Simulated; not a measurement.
**Run report: GaCl₃, molecular dynamics (part 1 of 2)**

- system: GaCl₃
- method: RKS PBE/def2-SVP

It belongs to a series of runs on one base structure; here: dynamics from the start. Figures and captions count atoms from 1; the log counts them from 0 in places.

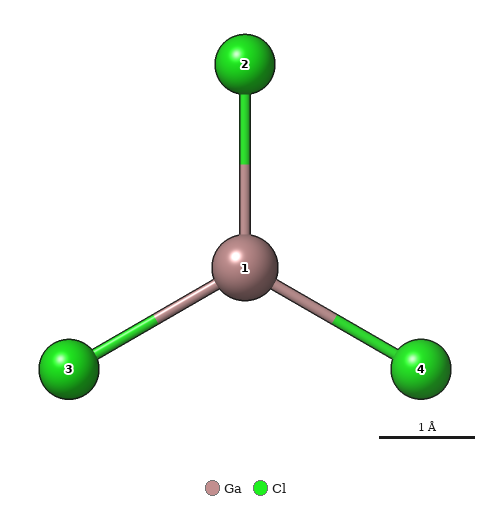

Figure 1. The starting structure (ball-and-stick view, seen on its broad side; atoms are numbered from 1 in the order of the input). Sticks mark near contacts. Bond lengths as drawn: Cl–Ga 2.14 Å.

### Input
```yaml
crystal:
  periodic: [false, false, false]
  atoms:
    - { symbol: Ga, position_ang: [0.0, 0.0, -4.9e-05] }
    - { symbol: Cl, position_ang: [0.0, 0.0, 2.13984] }
    - { symbol: Cl, position_ang: [1.853255, 0.0, -1.069895] }
    - { symbol: Cl, position_ang: [-1.853255, 0.0, -1.069895] }
basis:
  gaussian: { orbitals: def2-SVP }
hamiltonian:
  xc: pbe
md:
  timestep: 1.0
  n_steps: 150
  ensemble: nvt_langevin
  temperature: 1000.0
  initial_velocities: maxwell_boltzmann
  seed: 365515
  friction: 0.05
```

Machine: 1 thread of Arm Neoverse V1, 24 GiB of memory available, shared host.

Run as:
```bash
dft run input.yaml --threads 1 --pin off --max-ram 2048MiB --backend cpu --events-out ev --progress --plain --runs-dir out
```

### Log
```
Engine: dft, aarch64-unknown-linux-gnu
Functional definition: PBE
  parameter kappa = 0.804
  parameter beta = 0.06672455060314922
  exchange = pbe_x(kappa = kappa, mu = beta*pi^2/3)
  correlation = pbe_c(beta = beta)
940 factors; their error is unknown
mean field evaluation 1: about -89906.8718 eV, gradient 3.4e1 eV
mean field evaluation 2: about -89902.5090 eV, gradient 6.0e1 eV
mean field evaluation 4: about -89908.6877 eV, gradient 1.0e0 eV
mean field evaluation 8: about -89908.6382 eV, gradient 1.0e-2 eV
mean field -89908.63823143 eV, -3304.0815127414 hartree, gradient 1.6e-5 eV, S^2 0.000000; 0 other end points of the search recorded, 0 dependent functions left out
the calculation of the forces begins
reference -89908.63826450 eV, -3304.0815139565 hartree; 41, 41 occupied and 45, 45 virtual orbitals, 940 factors
md step     0: t =     0.00 fs  T =   750.0 K  F+E_penalty+E_count = -89908.63823143 eV  E_kin = 0.387780 eV  (25 SCF iters)
these checks for a lower state are left out or cut short: starts, cluster_reference, orbital_swaps, neighbouring_geometries, increment
940 factors; their error is unknown
mean field evaluation 16: about -89908.6900 eV, gradient 6.7e-1 eV
mean field -89908.63710867 eV, -3304.0814714805 hartree, gradient 6.2e-6 eV, S^2 0.000000; 0 other end points of the search recorded, 0 dependent functions left out
the calculation of the forces begins
reference -89908.63714174 eV, -3304.0814726958 hartree; 41, 41 occupied and 45, 45 virtual orbitals, 940 factors
md step     1: t =     1.00 fs  T =   974.4 K  F+E_penalty+E_count = -89908.63710867 eV  E_kin = 0.503808 eV  (25 SCF iters)
[... from here on the SCF iterations and repeated set-up lines of each step are left out, up to the last step ...]
md step     2: t =     2.00 fs  T =   965.2 K  F+E_penalty+E_count = -89908.63370718 eV  E_kin = 0.499063 eV  (25 SCF iters)
md step     3: t =     3.00 fs  T =  1108.4 K  F+E_penalty+E_count = -89908.62821225 eV  E_kin = 0.573085 eV  (25 SCF iters)
md step     4: t =     4.00 fs  T =  1227.2 K  F+E_penalty+E_count = -89908.62058696 eV  E_kin = 0.634519 eV  (25 SCF iters)
md step     5: t =     5.00 fs  T =  1249.7 K  F+E_penalty+E_count = -89908.61036304 eV  E_kin = 0.646120 eV  (25 SCF iters)
md step     6: t =     6.00 fs  T =  1759.1 K  F+E_penalty+E_count = -89908.59717240 eV  E_kin = 0.909535 eV  (25 SCF iters)
md step     7: t =     7.00 fs  T =  1758.6 K  F+E_penalty+E_count = -89908.58150037 eV  E_kin = 0.909290 eV  (25 SCF iters)
md step     8: t =     8.00 fs  T =  1939.2 K  F+E_penalty+E_count = -89908.56162146 eV  E_kin = 1.002649 eV  (25 SCF iters)
md step     9: t =     9.00 fs  T =  2160.2 K  F+E_penalty+E_count = -89908.53698030 eV  E_kin = 1.116890 eV  (25 SCF iters)
md step    10: t =    10.00 fs  T =  1797.8 K  F+E_penalty+E_count = -89908.51295727 eV  E_kin = 0.929544 eV  (25 SCF iters)
md step    11: t =    11.00 fs  T =  1247.2 K  F+E_penalty+E_count = -89908.49239478 eV  E_kin = 0.644834 eV  (25 SCF iters)
md step    12: t =    12.00 fs  T =   945.6 K  F+E_penalty+E_count = -89908.47369050 eV  E_kin = 0.488917 eV  (25 SCF iters)
md step    13: t =    13.00 fs  T =   818.5 K  F+E_penalty+E_count = -89908.45750667 eV  E_kin = 0.423195 eV  (25 SCF iters)
md step    14: t =    14.00 fs  T =   722.3 K  F+E_penalty+E_count = -89908.44346411 eV  E_kin = 0.373481 eV  (25 SCF iters)
md step    15: t =    15.00 fs  T =   796.6 K  F+E_penalty+E_count = -89908.43211865 eV  E_kin = 0.411865 eV  (26 SCF iters)
md step    16: t =    16.00 fs  T =   841.7 K  F+E_penalty+E_count = -89908.42226545 eV  E_kin = 0.435200 eV  (26 SCF iters)
md step    17: t =    17.00 fs  T =   528.8 K  F+E_penalty+E_count = -89908.41452554 eV  E_kin = 0.273390 eV  (25 SCF iters)
md step    18: t =    18.00 fs  T =   467.3 K  F+E_penalty+E_count = -89908.41323932 eV  E_kin = 0.241629 eV  (24 SCF iters)
md step    19: t =    19.00 fs  T =   511.3 K  F+E_penalty+E_count = -89908.41737499 eV  E_kin = 0.264345 eV  (26 SCF iters)
md step    20: t =    20.00 fs  T =   506.8 K  F+E_penalty+E_count = -89908.42336066 eV  E_kin = 0.262047 eV  (24 SCF iters)
md step    21: t =    21.00 fs  T =   656.8 K  F+E_penalty+E_count = -89908.42883625 eV  E_kin = 0.339572 eV  (25 SCF iters)
md step    22: t =    22.00 fs  T =   528.1 K  F+E_penalty+E_count = -89908.43275170 eV  E_kin = 0.273051 eV  (26 SCF iters)
md step    23: t =    23.00 fs  T =   603.8 K  F+E_penalty+E_count = -89908.43634030 eV  E_kin = 0.312199 eV  (26 SCF iters)
md step    24: t =    24.00 fs  T =   452.7 K  F+E_penalty+E_count = -89908.43967932 eV  E_kin = 0.234057 eV  (25 SCF iters)
md step    25: t =    25.00 fs  T =   587.1 K  F+E_penalty+E_count = -89908.44491707 eV  E_kin = 0.303568 eV  (26 SCF iters)
md step    26: t =    26.00 fs  T =   611.6 K  F+E_penalty+E_count = -89908.45233919 eV  E_kin = 0.316244 eV  (25 SCF iters)
md step    27: t =    27.00 fs  T =   598.4 K  F+E_penalty+E_count = -89908.45898419 eV  E_kin = 0.309420 eV  (25 SCF iters)
md step    28: t =    28.00 fs  T =   609.8 K  F+E_penalty+E_count = -89908.46521729 eV  E_kin = 0.315308 eV  (26 SCF iters)
md step    29: t =    29.00 fs  T =   571.9 K  F+E_penalty+E_count = -89908.47149285 eV  E_kin = 0.295670 eV  (25 SCF iters)
md step    30: t =    30.00 fs  T =   704.7 K  F+E_penalty+E_count = -89908.47959654 eV  E_kin = 0.364369 eV  (25 SCF iters)
md step    31: t =    31.00 fs  T =   677.0 K  F+E_penalty+E_count = -89908.48809005 eV  E_kin = 0.350014 eV  (25 SCF iters)
md step    32: t =    32.00 fs  T =   732.6 K  F+E_penalty+E_count = -89908.49585157 eV  E_kin = 0.378792 eV  (26 SCF iters)
md step    33: t =    33.00 fs  T =  1017.2 K  F+E_penalty+E_count = -89908.50703288 eV  E_kin = 0.525956 eV  (25 SCF iters)
md step    34: t =    34.00 fs  T =   975.9 K  F+E_penalty+E_count = -89908.52030435 eV  E_kin = 0.504556 eV  (26 SCF iters)
md step    35: t =    35.00 fs  T =  1492.8 K  F+E_penalty+E_count = -89908.53496931 eV  E_kin = 0.771854 eV  (24 SCF iters)
md step    36: t =    36.00 fs  T =  1377.6 K  F+E_penalty+E_count = -89908.54833895 eV  E_kin = 0.712297 eV  (24 SCF iters)
md step    37: t =    37.00 fs  T =  1278.9 K  F+E_penalty+E_count = -89908.55598364 eV  E_kin = 0.661245 eV  (24 SCF iters)
md step    38: t =    38.00 fs  T =  1657.3 K  F+E_penalty+E_count = -89908.55996573 eV  E_kin = 0.856881 eV  (24 SCF iters)
md step    39: t =    39.00 fs  T =  1838.2 K  F+E_penalty+E_count = -89908.56113564 eV  E_kin = 0.950432 eV  (24 SCF iters)
md step    40: t =    40.00 fs  T =  1763.2 K  F+E_penalty+E_count = -89908.55854212 eV  E_kin = 0.911651 eV  (25 SCF iters)
md step    41: t =    41.00 fs  T =  1288.6 K  F+E_penalty+E_count = -89908.55168685 eV  E_kin = 0.666282 eV  (24 SCF iters)
md step    42: t =    42.00 fs  T =  1198.7 K  F+E_penalty+E_count = -89908.54205916 eV  E_kin = 0.619780 eV  (24 SCF iters)
md step    43: t =    43.00 fs  T =   907.8 K  F+E_penalty+E_count = -89908.53091950 eV  E_kin = 0.469383 eV  (24 SCF iters)
md step    44: t =    44.00 fs  T =   801.8 K  F+E_penalty+E_count = -89908.51781954 eV  E_kin = 0.414585 eV  (24 SCF iters)
md step    45: t =    45.00 fs  T =   628.8 K  F+E_penalty+E_count = -89908.50348627 eV  E_kin = 0.325115 eV  (24 SCF iters)
md step    46: t =    46.00 fs  T =   838.8 K  F+E_penalty+E_count = -89908.48829249 eV  E_kin = 0.433694 eV  (24 SCF iters)
md step    47: t =    47.00 fs  T =  1001.5 K  F+E_penalty+E_count = -89908.46861238 eV  E_kin = 0.517817 eV  (24 SCF iters)
md step    48: t =    48.00 fs  T =   656.8 K  F+E_penalty+E_count = -89908.44696510 eV  E_kin = 0.339599 eV  (24 SCF iters)
md step    49: t =    49.00 fs  T =   823.8 K  F+E_penalty+E_count = -89908.42668716 eV  E_kin = 0.425916 eV  (25 SCF iters)
md step    50: t =    50.00 fs  T =   724.3 K  F+E_penalty+E_count = -89908.41174355 eV  E_kin = 0.374473 eV  (25 SCF iters)
md step    51: t =    51.00 fs  T =   795.8 K  F+E_penalty+E_count = -89908.40564098 eV  E_kin = 0.411479 eV  (25 SCF iters)
md step    52: t =    52.00 fs  T =   715.3 K  F+E_penalty+E_count = -89908.40117267 eV  E_kin = 0.369837 eV  (25 SCF iters)
md step    53: t =    53.00 fs  T =   635.6 K  F+E_penalty+E_count = -89908.39672174 eV  E_kin = 0.328619 eV  (25 SCF iters)
md step    54: t =    54.00 fs  T =   641.5 K  F+E_penalty+E_count = -89908.39535151 eV  E_kin = 0.331656 eV  (25 SCF iters)
md step    55: t =    55.00 fs  T =   922.6 K  F+E_penalty+E_count = -89908.39331049 eV  E_kin = 0.477009 eV  (25 SCF iters)
md step    56: t =    56.00 fs  T =  1026.2 K  F+E_penalty+E_count = -89908.38760931 eV  E_kin = 0.530581 eV  (25 SCF iters)
md step    57: t =    57.00 fs  T =   825.3 K  F+E_penalty+E_count = -89908.38025262 eV  E_kin = 0.426714 eV  (25 SCF iters)
md step    58: t =    58.00 fs  T =   892.2 K  F+E_penalty+E_count = -89908.37049824 eV  E_kin = 0.461315 eV  (25 SCF iters)
md step    59: t =    59.00 fs  T =  1061.0 K  F+E_penalty+E_count = -89908.35680931 eV  E_kin = 0.548581 eV  (24 SCF iters)
md step    60: t =    60.00 fs  T =   852.1 K  F+E_penalty+E_count = -89908.34131717 eV  E_kin = 0.440553 eV  (24 SCF iters)
md step    61: t =    61.00 fs  T =   789.4 K  F+E_penalty+E_count = -89908.32586417 eV  E_kin = 0.408155 eV  (25 SCF iters)
md step    62: t =    62.00 fs  T =   713.8 K  F+E_penalty+E_count = -89908.31136079 eV  E_kin = 0.369044 eV  (25 SCF iters)
md step    63: t =    63.00 fs  T =   636.8 K  F+E_penalty+E_count = -89908.29402618 eV  E_kin = 0.329251 eV  (25 SCF iters)
md step    64: t =    64.00 fs  T =   675.1 K  F+E_penalty+E_count = -89908.27027468 eV  E_kin = 0.349060 eV  (25 SCF iters)
md step    65: t =    65.00 fs  T =   472.9 K  F+E_penalty+E_count = -89908.24685488 eV  E_kin = 0.244514 eV  (25 SCF iters)
md step    66: t =    66.00 fs  T =   488.7 K  F+E_penalty+E_count = -89908.22641613 eV  E_kin = 0.252677 eV  (26 SCF iters)
md step    67: t =    67.00 fs  T =   694.8 K  F+E_penalty+E_count = -89908.20479779 eV  E_kin = 0.359243 eV  (25 SCF iters)
md step    68: t =    68.00 fs  T =   598.7 K  F+E_penalty+E_count = -89908.18520587 eV  E_kin = 0.309529 eV  (25 SCF iters)
md step    69: t =    69.00 fs  T =   712.2 K  F+E_penalty+E_count = -89908.17532792 eV  E_kin = 0.368234 eV  (26 SCF iters)
md step    70: t =    70.00 fs  T =   586.7 K  F+E_penalty+E_count = -89908.17605127 eV  E_kin = 0.303346 eV  (25 SCF iters)
md step    71: t =    71.00 fs  T =   609.8 K  F+E_penalty+E_count = -89908.18150262 eV  E_kin = 0.315287 eV  (25 SCF iters)
md step    72: t =    72.00 fs  T =   533.7 K  F+E_penalty+E_count = -89908.19166262 eV  E_kin = 0.275963 eV  (25 SCF iters)
md step    73: t =    73.00 fs  T =   497.9 K  F+E_penalty+E_count = -89908.20388486 eV  E_kin = 0.257410 eV  (25 SCF iters)
md step    74: t =    74.00 fs  T =   777.3 K  F+E_penalty+E_count = -89908.21709458 eV  E_kin = 0.401881 eV  (25 SCF iters)
md step    75: t =    75.00 fs  T =   843.9 K  F+E_penalty+E_count = -89908.23702448 eV  E_kin = 0.436312 eV  (25 SCF iters)
md step    76: t =    76.00 fs  T =   790.3 K  F+E_penalty+E_count = -89908.26383794 eV  E_kin = 0.408633 eV  (25 SCF iters)
md step    77: t =    77.00 fs  T =   605.9 K  F+E_penalty+E_count = -89908.29035690 eV  E_kin = 0.313254 eV  (25 SCF iters)
md step    78: t =    78.00 fs  T =   964.5 K  F+E_penalty+E_count = -89908.31544452 eV  E_kin = 0.498661 eV  (25 SCF iters)
md step    79: t =    79.00 fs  T =   788.4 K  F+E_penalty+E_count = -89908.33653032 eV  E_kin = 0.407632 eV  (25 SCF iters)
md step    80: t =    80.00 fs  T =   990.0 K  F+E_penalty+E_count = -89908.35377533 eV  E_kin = 0.511862 eV  (24 SCF iters)
md step    81: t =    81.00 fs  T =  1158.4 K  F+E_penalty+E_count = -89908.37052314 eV  E_kin = 0.598959 eV  (25 SCF iters)
md step    82: t =    82.00 fs  T =  1292.8 K  F+E_penalty+E_count = -89908.38477156 eV  E_kin = 0.668445 eV  (24 SCF iters)
md step    83: t =    83.00 fs  T =  1303.6 K  F+E_penalty+E_count = -89908.39545260 eV  E_kin = 0.674000 eV  (24 SCF iters)
md step    84: t =    84.00 fs  T =  1453.8 K  F+E_penalty+E_count = -89908.40438110 eV  E_kin = 0.751665 eV  (24 SCF iters)
md step    85: t =    85.00 fs  T =  1289.9 K  F+E_penalty+E_count = -89908.40971396 eV  E_kin = 0.666924 eV  (24 SCF iters)
md step    86: t =    86.00 fs  T =  1078.4 K  F+E_penalty+E_count = -89908.41115314 eV  E_kin = 0.557588 eV  (25 SCF iters)
md step    87: t =    87.00 fs  T =  1007.8 K  F+E_penalty+E_count = -89908.41078328 eV  E_kin = 0.521062 eV  (26 SCF iters)
md step    88: t =    88.00 fs  T =   883.2 K  F+E_penalty+E_count = -89908.40991956 eV  E_kin = 0.456660 eV  (25 SCF iters)
md step    89: t =    89.00 fs  T =   862.8 K  F+E_penalty+E_count = -89908.40904105 eV  E_kin = 0.446105 eV  (26 SCF iters)
md step    90: t =    90.00 fs  T =   859.7 K  F+E_penalty+E_count = -89908.40623654 eV  E_kin = 0.444504 eV  (26 SCF iters)
md step    91: t =    91.00 fs  T =   539.3 K  F+E_penalty+E_count = -89908.40030153 eV  E_kin = 0.278842 eV  (26 SCF iters)
md step    92: t =    92.00 fs  T =   382.3 K  F+E_penalty+E_count = -89908.39412225 eV  E_kin = 0.197662 eV  (25 SCF iters)
md step    93: t =    93.00 fs  T =   433.4 K  F+E_penalty+E_count = -89908.39137761 eV  E_kin = 0.224103 eV  (26 SCF iters)
md step    94: t =    94.00 fs  T =   399.6 K  F+E_penalty+E_count = -89908.39115838 eV  E_kin = 0.206591 eV  (25 SCF iters)
md step    95: t =    95.00 fs  T =   452.2 K  F+E_penalty+E_count = -89908.39095625 eV  E_kin = 0.233786 eV  (24 SCF iters)
md step    96: t =    96.00 fs  T =   353.3 K  F+E_penalty+E_count = -89908.38751075 eV  E_kin = 0.182669 eV  (24 SCF iters)
md step    97: t =    97.00 fs  T =   255.3 K  F+E_penalty+E_count = -89908.37867064 eV  E_kin = 0.132008 eV  (25 SCF iters)
md step    98: t =    98.00 fs  T =   199.9 K  F+E_penalty+E_count = -89908.37117148 eV  E_kin = 0.103348 eV  (25 SCF iters)
md step    99: t =    99.00 fs  T =   291.0 K  F+E_penalty+E_count = -89908.36517900 eV  E_kin = 0.150439 eV  (26 SCF iters)
md step   100: t =   100.00 fs  T =   415.7 K  F+E_penalty+E_count = -89908.35582184 eV  E_kin = 0.214958 eV  (26 SCF iters)
md step   101: t =   101.00 fs  T =   613.3 K  F+E_penalty+E_count = -89908.34454386 eV  E_kin = 0.317108 eV  (26 SCF iters)
md step   102: t =   102.00 fs  T =   427.7 K  F+E_penalty+E_count = -89908.33460603 eV  E_kin = 0.221129 eV  (24 SCF iters)
md step   103: t =   103.00 fs  T =   478.0 K  F+E_penalty+E_count = -89908.32775948 eV  E_kin = 0.247149 eV  (25 SCF iters)
md step   104: t =   104.00 fs  T =   442.2 K  F+E_penalty+E_count = -89908.32405830 eV  E_kin = 0.228612 eV  (26 SCF iters)
md step   105: t =   105.00 fs  T =   661.5 K  F+E_penalty+E_count = -89908.31895119 eV  E_kin = 0.342034 eV  (25 SCF iters)
md step   106: t =   106.00 fs  T =   971.3 K  F+E_penalty+E_count = -89908.31066233 eV  E_kin = 0.502205 eV  (25 SCF iters)
md step   107: t =   107.00 fs  T =   967.7 K  F+E_penalty+E_count = -89908.30684150 eV  E_kin = 0.500339 eV  (25 SCF iters)
md step   108: t =   108.00 fs  T =   880.5 K  F+E_penalty+E_count = -89908.30939854 eV  E_kin = 0.455240 eV  (24 SCF iters)
md step   109: t =   109.00 fs  T =  1148.8 K  F+E_penalty+E_count = -89908.31207953 eV  E_kin = 0.593998 eV  (25 SCF iters)
md step   110: t =   110.00 fs  T =  1388.0 K  F+E_penalty+E_count = -89908.31706634 eV  E_kin = 0.717664 eV  (24 SCF iters)
md step   111: t =   111.00 fs  T =   998.8 K  F+E_penalty+E_count = -89908.32447028 eV  E_kin = 0.516426 eV  (24 SCF iters)
md step   112: t =   112.00 fs  T =  1016.4 K  F+E_penalty+E_count = -89908.33023342 eV  E_kin = 0.525526 eV  (24 SCF iters)
md step   113: t =   113.00 fs  T =  1074.6 K  F+E_penalty+E_count = -89908.33697966 eV  E_kin = 0.555625 eV  (24 SCF iters)
md step   114: t =   114.00 fs  T =  1229.7 K  F+E_penalty+E_count = -89908.34704217 eV  E_kin = 0.635793 eV  (25 SCF iters)
md step   115: t =   115.00 fs  T =  1020.1 K  F+E_penalty+E_count = -89908.35856151 eV  E_kin = 0.527455 eV  (25 SCF iters)
md step   116: t =   116.00 fs  T =   788.7 K  F+E_penalty+E_count = -89908.36962535 eV  E_kin = 0.407805 eV  (25 SCF iters)
md step   117: t =   117.00 fs  T =   811.1 K  F+E_penalty+E_count = -89908.38087479 eV  E_kin = 0.419376 eV  (26 SCF iters)
md step   118: t =   118.00 fs  T =   956.8 K  F+E_penalty+E_count = -89908.39239301 eV  E_kin = 0.494718 eV  (26 SCF iters)
md step   119: t =   119.00 fs  T =  1257.3 K  F+E_penalty+E_count = -89908.40176942 eV  E_kin = 0.650097 eV  (26 SCF iters)
md step   120: t =   120.00 fs  T =  1278.9 K  F+E_penalty+E_count = -89908.40869834 eV  E_kin = 0.661252 eV  (25 SCF iters)
md step   121: t =   121.00 fs  T =  1091.5 K  F+E_penalty+E_count = -89908.41559385 eV  E_kin = 0.564352 eV  (25 SCF iters)
md step   122: t =   122.00 fs  T =  1051.1 K  F+E_penalty+E_count = -89908.42165263 eV  E_kin = 0.543482 eV  (25 SCF iters)
md step   123: t =   123.00 fs  T =  1300.6 K  F+E_penalty+E_count = -89908.42863917 eV  E_kin = 0.672442 eV  (26 SCF iters)
md step   124: t =   124.00 fs  T =  1678.4 K  F+E_penalty+E_count = -89908.43863744 eV  E_kin = 0.867821 eV  (25 SCF iters)
md step   125: t =   125.00 fs  T =  1511.9 K  F+E_penalty+E_count = -89908.45141194 eV  E_kin = 0.781699 eV  (25 SCF iters)
```

Cost: the PBE/def2-SVP dynamics run behind this (4 atoms in its input) took 5.6 min on one thread of Arm Neoverse V1. The machine was shared with other jobs. The program was a development build.
